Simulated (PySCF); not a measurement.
# One shape, several levels: triplet C2H3ClO

We compute a comparison of 3 runs (UB3LYP/6-31G*, U-wB97X/cc-pVDZ, UB2PLYP/cc-pVDZ) of triplet C2H3ClO. The job is set up through a Python script.

The results are computed with PySCF 2.14.0.

2 further runs of the same task are left out: 2 set aside as unsound or not needed.

### Step 1. The structure to begin with

C2H3ClO has 7 atoms, charge 0, and is taken as a triplet. As SMILES of the parent species, `CC(=O)Cl`. The coordinates come from a GFN2-xTB relaxation. That shape belongs to the parent species and isn't relaxed for this state.

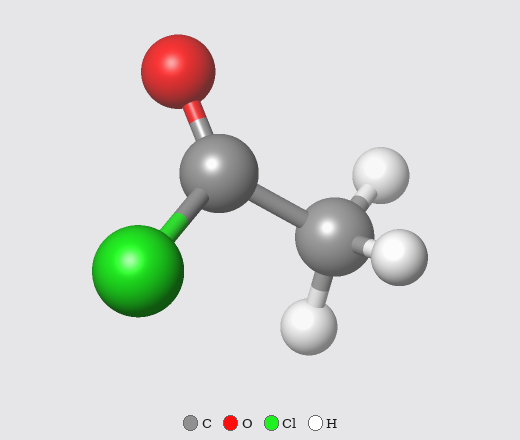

The structure, seen from a chosen angle (carbon grey, oxygen red, chlorine green, hydrogen white).

### Step 2. The energy at UB3LYP/6-31G(d) (spherical functions) (run 1)

File geometry.xyz:

```xyz
7
C2H3ClO
C      0.139990     0.665100     0.105970
C      0.019340    -0.813610     0.022090
O      0.681950    -1.643530     0.542210
Cl    -1.330550    -1.297400    -1.028170
H      0.961280     0.926750     0.768770
H     -0.790450     1.089680     0.476020
H      0.318450     1.073010    -0.886890
```

File input.py:

```python
from pyscf import gto, dft

mol = gto.M(
    atom='geometry.xyz',
    basis='6-31g*',
    spin=2,
    max_memory=1860,
    verbose=4,
)

mf = dft.UKS(mol, xc='b3lyp')
mf.grids.level = 5
mf.conv_tol = 1e-10
mf.kernel()
if not mf.converged:
    mf = mf.newton().run(mf.mo_coeff, mf.mo_occ)

etot = mf.e_tot
print('E = %.10f Eh' % etot)
```

Command:

```console
OMP_NUM_THREADS=1 python input.py
```

Output:

```text
PySCF version 2.14.0

[... 62 lines left out ...]
[... the frontier-level lines of each cycle are left out ...]
[... 11 lines left out ...]
[... 11 lines left out ...]
[... 11 lines left out ...]
[... 11 lines left out ...]
[... 11 lines left out ...]
[... 1 line left out ...]
cycle= 12 E= -613.266102284647  delta_E= -2.84e-08  |g|= 2.54e-05  |ddm|= 0.000666


cycle= 13 E= -613.266102285542  delta_E= -8.95e-10  |g|= 9.54e-06  |ddm|= 9.57e-05


cycle= 14 E= -613.266102285609  delta_E= -6.67e-11  |g|= 6.27e-06  |ddm|= 2.53e-05


Extra cycle  E= -613.266102285598  delta_E= 1.06e-11  |g|= 9.93e-06  |ddm|= 1.27e-05
converged SCF energy = -613.266102285598  <S^2> = 2.006115  2S+1 = 3.0040739
E = -613.2661022856 Eh
```

Run time: 24 s. Hardware: 1 thread of Arm Neoverse V2, shared host; peak memory 0.37 GiB.

### Step 3. The energy at U-wB97X/cc-pVDZ (run 2)

File run.py:

```python
from pyscf import gto, dft

molecule = gto.Mole()
molecule.atom = [
    ('C', (0.139990, 0.665100, 0.105970)),
    ('C', (0.019340, -0.813610, 0.022090)),
    ('O', (0.681950, -1.643530, 0.542210)),
    ('Cl', (-1.330550, -1.297400, -1.028170)),
    ('H', (0.961280, 0.926750, 0.768770)),
    ('H', (-0.790450, 1.089680, 0.476020)),
    ('H', (0.318450, 1.073010, -0.886890)),
]
molecule.max_memory = 1860
molecule.basis = 'cc-pvdz'
molecule.verbose = 3
molecule.spin = 2
molecule.build()

mf = dft.UKS(molecule, xc='wb97x')
mf.conv_tol = 1e-10
mf.grids.level = 5
mf.kernel()
if not mf.converged:
    mf = mf.newton().run(mf.mo_coeff, mf.mo_occ)

etot = mf.e_tot
print(f'total energy: {etot:.8f} hartree')
```

Command:

```console
OMP_NUM_THREADS=1 python run.py
```

Output:

```text
WARN: HOMO -0.0319334215188376 >= LUMO -0.373994250040814

converged SCF energy = -613.245172031758  <S^2> = 2.0077335  2S+1 = 3.0051513
total energy: -613.24517203 hartree
```

It took 39 s on 1 thread of Arm Neoverse V2, shared host; peak memory 0.4 GiB.

### Step 4. A single-point energy at UB2PLYP/cc-pVDZ (run 3)

File job.py:

```python
from pyscf import gto, dft, mp

molecule = gto.Mole()
molecule.atom = [
    ('C', (0.139990, 0.665100, 0.105970)),
    ('C', (0.019340, -0.813610, 0.022090)),
    ('O', (0.681950, -1.643530, 0.542210)),
    ('Cl', (-1.330550, -1.297400, -1.028170)),
    ('H', (0.961280, 0.926750, 0.768770)),
    ('H', (-0.790450, 1.089680, 0.476020)),
    ('H', (0.318450, 1.073010, -0.886890)),
]
molecule.basis = 'cc-pvdz'
molecule.max_memory = 1860
molecule.verbose = 3
molecule.spin = 2
molecule.build()

mf = dft.UKS(molecule)
mf.xc = '0.53*HF + 0.47*B88, 0.73*LYP'
mf.conv_tol = 1e-10
mf.grids.level = 5
mf.kernel()
if not mf.converged:
    mf = mf.newton().run(mf.mo_coeff, mf.mo_occ)

pt = mp.MP2(mf, frozen=8).run()
energy = mf.e_tot + 0.27 * pt.e_corr
print('PT2 part  %.8f' % (0.27 * pt.e_corr))
print('E(%s) = %.9f' % ('B2PLYP', energy))
```

Command:

```console
OMP_NUM_THREADS=1 python job.py
```

Output:

```text
WARN: HOMO -0.035567090907882 >= LUMO -0.365677853331226

converged SCF energy = -612.807339492717  <S^2> = 2.0123658  2S+1 = 3.0082326
E(UMP2) = -613.467478084779  E_corr = -0.660138592061481
E(SCS-UMP2) = -613.44861043121  E_corr = -0.641270938492685
PT2 part  -0.17823742
E(B2PLYP) = -612.985576913
```

It took 32 s on 1 thread of Arm Neoverse V2, shared host; peak memory 0.4 GiB.

### Step 5. The series

```csv
run,level,frozen core orbitals,energy (Eh),dipole moment (D),HOMO energy (eV),⟨S²⟩,wall time
1,UB3LYP/6-31G* (spherical functions),–,-613.266102,1.76,-3.37,2.006,24 s
2,U-wB97X/cc-pVDZ,–,-613.245172,1.70,-6.05,2.008,39 s
3,UB2PLYP/cc-pVDZ,8,-612.985577,1.67,-5.10,2.012,32 s
```

### Step 6. Summary of results

```
                                                       quantity          value
                                            run 3: total energy  -612.98558 Eh
                                run 3: dipole moment (SCF part)         1.67 D
run 3: HOMO energy (SCF part's orbitals) (highest over α and β)       -5.10 eV
 run 3: LUMO energy (SCF part's orbitals) (lowest over α and β)       -3.30 eV
                                                    run 3: ⟨S²⟩          2.012
```

What this shows: The dipole moment (its size) runs from 1.67 D (UB2PLYP/cc-pVDZ) to 1.76 D (UB3LYP/6-31G*). The two ends differ in method and basis. A double hybrid's value is that of its SCF part. Totals of different functionals can't be ranked against each other. All runs together took 94 s, the longest 39 s.
